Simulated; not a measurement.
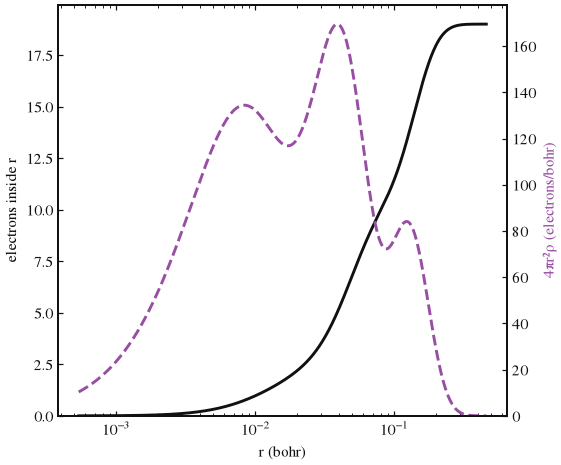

System: the neptunium ion Np⁷⁴⁺, configuration [Ar] 3d1 (high spin). Level of theory: scalar-relativistic Kohn-Sham, Slater X-alpha with alpha = 0.739, spin-polarised, spherical densities, point nucleus. Computed with the in-house radial solver.

The plot shows the number of electrons inside radius r (solid) and the radial density 4πr²ρ (dashed).

Describe it and give its main numbers.

The count levels off at 19 electrons. Half of them lie within 0.0740 bohr, 90 % within 0.177 bohr and 99 % within 0.255 bohr. The radial density has minima at 0.0172 and 0.0879 bohr, where the count stands at 1.9 and 10.5; these part the shells that the density resolves.

Timing: the run behind this needed 0.12 s of wall time on one thread (processor not recorded).
